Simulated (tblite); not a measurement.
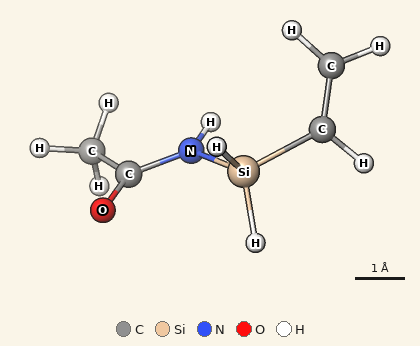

The input geometry (ball-and-stick view, seen at a tilt).

Geometry relaxation of C4H9NOSi (part 1 of 4)

- system: C4H9NOSi, SMILES C=C[SiH2]NC(C)=O
- method: GFN2-xTB geometry optimisation, gas phase (tblite 0.8.0)

It belongs to a series of runs on one base structure; here: C replaced by Si.

## Input file
```
{"job": {"kind": "relax", "xc": "GFN2-xTB", "basis": "xTB"}, "charge": 0, "multiplicity": 1}
C     -2.719100     1.127200    -0.379600
C     -2.403000    -0.125500    -0.073700
Si    -0.878300    -1.038400    -0.592600
N      0.480400    -0.106000    -0.054700
C      1.764700    -0.519200    -0.283100
C      2.793500     0.417300     0.281000
O      2.092100    -1.536500    -0.888300
H     -3.647200     1.570400    -0.007500
H     -2.101200     1.754100    -1.011600
H     -3.062300    -0.722200     0.566800
H     -0.871800    -1.118700    -2.074900
H     -0.887700    -2.367700     0.053700
H      0.261700     0.729000     0.476300
H      3.032500     0.112400     1.305400
H      3.704100     0.381300    -0.320900
H      2.434000     1.451300     0.298900
```

The first line tells a small driver script what to run in tblite; the rest is the geometry in Å.

Hardware: 1 CPU thread, shared host.

Launched with:
```bash
OMP_NUM_THREADS=1 python <driver script> task.json out
```

## Log
```
step      E/eV     max force
  0    -594.81805    1.861
  1    -594.88378    1.754
  2    -594.92933    0.510
  3    -594.94992    0.358
  4    -594.96228    0.252
  5    -594.96711    0.228
  6    -594.97184    0.176
  7    -594.97474    0.130
  8    -594.97671    0.134
  9    -594.97824    0.107
 10    -594.98006    0.134
 11    -594.98236    0.134
 12    -594.98457    0.122
 13    -594.98633    0.098
 14    -594.98770    0.109
 15    -594.98909    0.100
 16    -594.99058    0.099
 17    -594.99212    0.113
 18    -594.99357    0.089
 19    -594.99484    0.073
 20    -594.99604    0.083
 21    -594.99729    0.088
 22    -594.99855    0.085
 23    -594.99954    0.061
 24    -595.00014    0.053
 25    -595.00052    0.047
 26    -595.00082    0.052
 27    -595.00108    0.040
 28    -595.00126    0.027
 29    -595.00139    0.025
 30    -595.00152    0.035
 31    -595.00167    0.033
 32    -595.00184    0.037
 33    -595.00202    0.037
 34    -595.00223    0.043
 35    -595.00251    0.062
 36    -595.00284    0.058
 37    -595.00317    0.044
 38    -595.00350    0.051
 39    -595.00382    0.052
 40    -595.00417    0.061
 41    -595.00448    0.043
 42    -595.00477    0.046
 43    -595.00509    0.046
 44    -595.00553    0.074
 45    -595.00598    0.076
 46    -595.00631    0.043
 47    -595.00651    0.032
 48    -595.00665    0.029
 49    -595.00681    0.041
 50    -595.00695    0.032
 51    -595.00706    0.023
 52    -595.00715    0.025
 53    -595.00728    0.030
 54    -595.00744    0.036
 55    -595.00760    0.029
 56    -595.00772    0.032
 57    -595.00781    0.031
 58    -595.00790    0.029
 59    -595.00800    0.031
 60    -595.00814    0.035
 61    -595.00833    0.034
 62    -595.00855    0.037
 63    -595.00877    0.033
 64    -595.00895    0.036
 65    -595.00912    0.034
 66    -595.00934    0.040
 67    -595.00957    0.047
 68    -595.00977    0.038
 69    -595.00992    0.033
 70    -595.01012    0.032
 71    -595.01039    0.050
 72    -595.01092    0.070
 73    -595.01158    0.070
 74    -595.01226    0.054
 75    -595.01280    0.063
 76    -595.01313    0.068
 77    -595.01366    0.109
 78    -595.01431    0.085
 79    -595.01609    0.073
 80    -595.01691    0.088
 81    -595.01779    0.055
 82    -595.01816    0.082
 83    -595.01822    0.113
 84    -595.01853    0.111
 85    -595.01898    0.035
 86    -595.01927    0.034
 87    -595.01974    0.063
 88    -595.01997    0.049
 89    -595.02027    0.037
 90    -595.02059    0.038
 91    -595.02088    0.037
 92    -595.02106    0.035
 93    -595.02121    0.031
 94    -595.02132    0.040
 95    -595.02143    0.033
 96    -595.02157    0.034
 97    -595.02194    0.052
 98    -595.02216    0.062
 99    -595.02251    0.054
100    -595.02274    0.033
101    -595.02287    0.026
102    -595.02293    0.030
103    -595.02297    0.043
104    -595.02306    0.038
105    -595.02316    0.028
106    -595.02332    0.028
107    -595.02347    0.027
108    -595.02355    0.018
109    -595.02358    0.015
110    -595.02360    0.011
111    -595.02362    0.013
112    -595.02365    0.013
113    -595.02367    0.011
114    -595.02368    0.005
```

## Trajectory as extended XYZ (Å, eV, eV/Å), 50 of the 115 frames kept, from step=0 to step=114
```
16
Properties=species:S:1:pos:R:3:forces:R:3 step=0 energy=-594.81805
C    -2.7191    1.1272   -0.3796   -0.4710  -0.1440   0.2910
C    -2.4030   -0.1255   -0.0737   -0.5040   0.2900   0.5110
Si   -0.8783   -1.0384   -0.5926    0.1760  -1.0800  -0.9150
N     0.4804   -0.1060   -0.0547    0.1300  -0.5010  -0.1910
C     1.7647   -0.5192   -0.2831    0.4030  -0.4120  -0.3970
C     2.7935    0.4173    0.2810    0.4130   0.5250   0.1920
O     2.0921   -1.5365   -0.8883   -1.1860   1.2200   0.7540
H    -3.6472    1.5704   -0.0075    0.3790  -0.0220  -0.2400
H    -2.1012    1.7541   -1.0116   -0.1020  -0.1580   0.1480
H    -3.0623   -0.7222    0.5668   -0.0030   0.4770  -0.2670
H    -0.8718   -1.1187   -2.0749    0.1180  -0.0300   0.3270
H    -0.8877   -2.3677    0.0537    0.0890   0.2300  -0.1140
H     0.2617    0.7290    0.4763    0.6160  -0.1250  -0.0990
H     3.0325    0.1124    1.3054    0.0050   0.0500  -0.1970
H     3.7041    0.3813   -0.3209   -0.0980  -0.1130   0.1550
H     2.4340    1.4513    0.2989    0.0370  -0.2050   0.0420
16
Properties=species:S:1:pos:R:3:forces:R:3 step=2 energy=-594.92933
C    -2.7316    1.1248   -0.3727    0.1780  -0.0710  -0.0830
C    -2.4123   -0.1200   -0.0596    0.4810  -0.0900  -0.1090
Si   -0.8752   -1.0691   -0.6194   -0.1690   0.0260   0.0220
N     0.4832   -0.1219   -0.0604   -0.1620   0.0210   0.0750
C     1.7704   -0.5066   -0.2808   -0.0500   0.1610   0.0360
C     2.8052    0.4315    0.2863    0.0050  -0.0160  -0.0030
O     2.0594   -1.5201   -0.8777   -0.4170   0.1130   0.0620
H    -3.6378    1.5716   -0.0144   -0.2160   0.2240   0.0270
H    -2.1059    1.7473   -1.0052   -0.1230  -0.1750   0.1610
H    -3.0654   -0.7074    0.5602   -0.3440   0.0920   0.1430
H    -0.8675   -1.1203   -2.0668    0.1120  -0.0820  -0.2750
H    -0.8845   -2.3619    0.0503    0.0810  -0.1330   0.0110
H     0.2837    0.7224    0.4713    0.3870  -0.2710  -0.1920
H     3.0331    0.1141    1.2999    0.0820   0.0230   0.0690
H     3.7027    0.3778   -0.3163    0.1680  -0.0390   0.0010
H     2.4348    1.4468    0.3005   -0.0130   0.2180   0.0570
16
Properties=species:S:1:pos:R:3:forces:R:3 step=5 energy=-594.96711
C    -2.7321    1.1173   -0.3695   -0.0090  -0.0260   0.0470
C    -2.3976   -0.1247   -0.0539   -0.1520   0.0230   0.0630
Si   -0.8797   -1.0801   -0.6292    0.0280  -0.0200  -0.0350
N     0.4752   -0.1298   -0.0600   -0.0240   0.0610   0.0360
C     1.7622   -0.4925   -0.2773   -0.0810  -0.1250  -0.0590
C     2.8090    0.4384    0.2874   -0.0490  -0.0120  -0.0230
O     2.0222   -1.5129   -0.8744   -0.0100  -0.0680  -0.0740
H    -3.6426    1.5832   -0.0174    0.0410  -0.0320  -0.0180
H    -2.1113    1.7366   -0.9960    0.0520  -0.0010  -0.0160
H    -3.0850   -0.6903    0.5631   -0.0520   0.0590   0.0280
H    -0.8566   -1.1278   -2.0849    0.0850  -0.0660  -0.0940
H    -0.8766   -2.3710    0.0495    0.0660  -0.0920  -0.0290
H     0.3154    0.7120    0.4627   -0.0060   0.2020   0.1060
H     3.0396    0.1172    1.3026    0.0260   0.0500  -0.0140
H     3.7129    0.3742   -0.3132   -0.0130   0.0070   0.0490
H     2.4371    1.4592    0.3057    0.0970   0.0420   0.0320
16
Properties=species:S:1:pos:R:3:forces:R:3 step=7 energy=-594.97474
C    -2.7322    1.1154   -0.3663    0.0490  -0.0380   0.0020
C    -2.4013   -0.1279   -0.0484   -0.0770   0.0900  -0.0470
Si   -0.8802   -1.0830   -0.6329   -0.0230  -0.0430  -0.0490
N     0.4696   -0.1252   -0.0558    0.0240   0.0460   0.0190
C     1.7536   -0.4967   -0.2802    0.0090   0.0780   0.0400
C     2.8057    0.4385    0.2857   -0.0060  -0.0390  -0.0070
O     2.0102   -1.5164   -0.8794   -0.0220  -0.0280  -0.0430
H    -3.6420    1.5850   -0.0193    0.0270  -0.0300   0.0040
H    -2.1091    1.7328   -0.9940    0.0410  -0.0180  -0.0020
H    -3.0961   -0.6811    0.5671   -0.0570  -0.0380   0.0700
H    -0.8464   -1.1354   -2.0985    0.0640  -0.0420   0.1050
H    -0.8689   -2.3813    0.0468    0.0570   0.0280  -0.0890
H     0.3250    0.7221    0.4668   -0.0430   0.0920   0.0430
H     3.0436    0.1219    1.3027   -0.0340   0.0270  -0.0630
H     3.7155    0.3735   -0.3088   -0.0810  -0.0030   0.0300
H     2.4453    1.4667    0.3097    0.0720  -0.0820  -0.0120
16
Properties=species:S:1:pos:R:3:forces:R:3 step=9 energy=-594.97824
C    -2.7304    1.1158   -0.3655    0.0340  -0.0520  -0.0060
C    -2.4071   -0.1288   -0.0474    0.0040  -0.0140  -0.0430
Si   -0.8815   -1.0848   -0.6357   -0.0030   0.0600   0.0580
N     0.4674   -0.1195   -0.0523   -0.0270   0.0260   0.0060
C     1.7500   -0.4973   -0.2809   -0.0180   0.0740   0.0240
C     2.8033    0.4361    0.2843    0.0090  -0.0230   0.0000
O     2.0034   -1.5176   -0.8832   -0.0680   0.0780   0.0260
H    -3.6400    1.5839   -0.0199    0.0000   0.0150   0.0150
H    -2.1054    1.7301   -0.9935    0.0410  -0.0130  -0.0080
H    -3.1037   -0.6785    0.5725   -0.0100  -0.0160   0.0190
H    -0.8377   -1.1416   -2.0996    0.0510  -0.0260   0.0880
H    -0.8619   -2.3849    0.0403    0.0480   0.0360  -0.0800
H     0.3264    0.7320    0.4711   -0.0270  -0.0440  -0.0360
H     3.0436    0.1253    1.3000   -0.0350  -0.0300   0.0150
H     3.7127    0.3729   -0.3057   -0.0020  -0.0360  -0.0450
H     2.4532    1.4660    0.3107    0.0020  -0.0360  -0.0330
16
Properties=species:S:1:pos:R:3:forces:R:3 step=12 energy=-594.98457
C    -2.7249    1.1127   -0.3658   -0.0270  -0.0500   0.0090
C    -2.4176   -0.1366   -0.0494    0.0200   0.0120   0.0400
Si   -0.8830   -1.0787   -0.6310    0.0370   0.0310   0.0570
N     0.4596   -0.1064   -0.0463   -0.0370   0.0290   0.0080
C     1.7391   -0.4871   -0.2789   -0.0470  -0.0350  -0.0280
C     2.8021    0.4300    0.2825    0.0260   0.0490   0.0140
O     1.9804   -1.5075   -0.8862   -0.0410   0.0230  -0.0040
H    -3.6335    1.5840   -0.0193    0.0340   0.0390  -0.0090
H    -2.0926    1.7220   -0.9931    0.0020  -0.0360   0.0090
H    -3.1160   -0.6760    0.5822    0.0530   0.0010  -0.0760
H    -0.8139   -1.1560   -2.0869    0.0210   0.0240  -0.0340
H    -0.8412   -2.3859    0.0164    0.0270  -0.0410   0.0260
H     0.3224    0.7449    0.4746   -0.0550   0.0250   0.0140
H     3.0375    0.1247    1.2988   -0.0030  -0.0760   0.0630
H     3.7083    0.3641   -0.3090    0.0530  -0.0890  -0.0650
H     2.4658    1.4608    0.3066   -0.0620   0.0970  -0.0250
16
Properties=species:S:1:pos:R:3:forces:R:3 step=14 energy=-594.98770
C    -2.7232    1.1085   -0.3658   -0.0130   0.0200  -0.0050
C    -2.4209   -0.1408   -0.0479    0.0460   0.0260   0.0330
Si   -0.8819   -1.0743   -0.6256    0.0220  -0.0730  -0.0380
N     0.4529   -0.0969   -0.0421    0.0200   0.0410   0.0210
C     1.7300   -0.4809   -0.2784    0.0140   0.0170   0.0060
C     2.8030    0.4296    0.2823   -0.0060   0.0190  -0.0050
O     1.9630   -1.5007   -0.8886   -0.0170  -0.0210  -0.0260
H    -3.6278    1.5872   -0.0197    0.0200   0.0300  -0.0120
H    -2.0854    1.7140   -0.9917   -0.0080  -0.0350   0.0070
H    -3.1207   -0.6747    0.5832    0.0230  -0.0510  -0.0450
H    -0.7984   -1.1628   -2.0816   -0.0030   0.0540  -0.0170
H    -0.8271   -2.3892    0.0043    0.0130  -0.0330   0.0630
H     0.3171    0.7539    0.4773   -0.0630   0.0740   0.0490
H     3.0336    0.1195    1.3015   -0.0080  -0.0230  -0.0380
H     3.7086    0.3527   -0.3146   -0.0340  -0.0650   0.0180
H     2.4694    1.4639    0.3026   -0.0050   0.0200  -0.0110
16
Properties=species:S:1:pos:R:3:forces:R:3 step=16 energy=-594.99058
C    -2.7226    1.1055   -0.3661    0.0350   0.0280   0.0050
C    -2.4189   -0.1421   -0.0445    0.0450  -0.0110  -0.0110
Si   -0.8785   -1.0751   -0.6226    0.0280  -0.0600  -0.0410
N     0.4485   -0.0860   -0.0372    0.0100   0.0150   0.0170
C     1.7235   -0.4751   -0.2779    0.0010   0.0650   0.0260
C     2.8033    0.4307    0.2817   -0.0430  -0.0420  -0.0300
O     1.9482   -1.4955   -0.8916   -0.0270   0.0220   0.0070
H    -3.6221    1.5926   -0.0207   -0.0150   0.0100  -0.0060
H    -2.0801    1.7054   -0.9906    0.0130   0.0050  -0.0200
H    -3.1211   -0.6784    0.5793   -0.0010  -0.0680   0.0010
H    -0.7870   -1.1628   -2.0788   -0.0160   0.0600  -0.0050
H    -0.8153   -2.3943    0.0006    0.0060   0.0010   0.0650
H     0.3070    0.7653    0.4826   -0.0220   0.0160   0.0180
H     3.0298    0.1126    1.3013   -0.0120   0.0390  -0.0900
H     3.7069    0.3378   -0.3187   -0.0680  -0.0080   0.0620
H     2.4708    1.4682    0.2982    0.0660  -0.0730   0.0030
16
Properties=species:S:1:pos:R:3:forces:R:3 step=19 energy=-594.99484
C    -2.7167    1.1021   -0.3647    0.0510  -0.0300   0.0200
C    -2.4130   -0.1463   -0.0412   -0.0210  -0.0410  -0.0470
Si   -0.8688   -1.0810   -0.6203   -0.0080   0.0350   0.0250
N     0.4398   -0.0673   -0.0275   -0.0650  -0.0240   0.0030
C     1.7104   -0.4607   -0.2757   -0.0710  -0.0110  -0.0150
C     2.7986    0.4274    0.2771   -0.0060  -0.0190  -0.0080
O     1.9205   -1.4826   -0.8946   -0.0520   0.0280   0.0130
H    -3.6135    1.6007   -0.0236    0.0220  -0.0570  -0.0150
H    -2.0691    1.6937   -0.9918    0.0190   0.0300  -0.0080
H    -3.1197   -0.6919    0.5726    0.0350  -0.0040  -0.0020
H    -0.7710   -1.1550   -2.0758   -0.0200   0.0430  -0.0170
H    -0.7955   -2.4014    0.0032    0.0030   0.0460   0.0460
H     0.2883    0.7838    0.4926    0.0240  -0.0460  -0.0160
H     3.0221    0.1064    1.2927   -0.0020   0.0260   0.0390
H     3.6981    0.3136   -0.3193    0.0350   0.0180  -0.0240
H     2.4819    1.4672    0.2914    0.0560   0.0060   0.0060
16
Properties=species:S:1:pos:R:3:forces:R:3 step=21 energy=-594.99729
C    -2.7082    1.0985   -0.3624    0.0120  -0.0240  -0.0190
C    -2.4113   -0.1530   -0.0434   -0.0290  -0.0130  -0.0340
Si   -0.8643   -1.0831   -0.6187   -0.0500   0.0080  -0.0140
N     0.4295   -0.0578   -0.0210   -0.0160  -0.0060   0.0070
C     1.6964   -0.4509   -0.2747   -0.0090  -0.0480  -0.0150
C     2.7948    0.4232    0.2732    0.0400   0.0300   0.0240
O     1.8978   -1.4731   -0.8960   -0.0460  -0.0440  -0.0370
H    -3.6064    1.6004   -0.0268    0.0480  -0.0740  -0.0060
H    -2.0605    1.6887   -0.9929    0.0100   0.0010   0.0290
H    -3.1175   -0.7004    0.5696    0.0260   0.0180  -0.0100
H    -0.7622   -1.1471   -2.0749   -0.0230   0.0280   0.0000
H    -0.7825   -2.4015    0.0081    0.0010   0.0510   0.0340
H     0.2799    0.7922    0.4978   -0.0070   0.0150   0.0230
H     3.0171    0.1062    1.2893   -0.0050  -0.0100   0.0760
H     3.6944    0.3008   -0.3204    0.0380  -0.0090  -0.0520
H     2.4954    1.4659    0.2881    0.0110   0.0770  -0.0060
16
Properties=species:S:1:pos:R:3:forces:R:3 step=23 energy=-594.99954
C    -2.6989    1.0936   -0.3619   -0.0230  -0.0070  -0.0520
C    -2.4104   -0.1605   -0.0484   -0.0050   0.0010  -0.0110
Si   -0.8629   -1.0847   -0.6182   -0.0110  -0.0100  -0.0410
N     0.4190   -0.0495   -0.0144    0.0540   0.0150   0.0120
C     1.6830   -0.4442   -0.2742    0.0560  -0.0180   0.0120
C     2.7936    0.4207    0.2710    0.0290   0.0230   0.0200
O     1.8732   -1.4667   -0.8994   -0.0240  -0.0410  -0.0380
H    -3.5969    1.5948   -0.0300    0.0080  -0.0400   0.0210
H    -2.0515    1.6846   -0.9921    0.0220  -0.0160   0.0350
H    -3.1132   -0.7084    0.5657   -0.0270   0.0160   0.0000
H    -0.7568   -1.1361   -2.0743   -0.0230   0.0060   0.0010
H    -0.7708   -2.3975    0.0170   -0.0040   0.0340   0.0190
H     0.2710    0.8001    0.5041   -0.0220   0.0340   0.0360
H     3.0119    0.1056    1.2904   -0.0090  -0.0070   0.0130
H     3.6928    0.2881   -0.3246   -0.0190  -0.0190  -0.0100
H     2.5092    1.4690    0.2844   -0.0050   0.0310  -0.0170
```

Run time: the GFN2-xTB geometry optimisation behind this (16 atoms in its input) needed 1.2 s on one thread of Arm Neoverse N1, with a peak memory of 0.18 GiB. The machine was shared, so the time is rough.
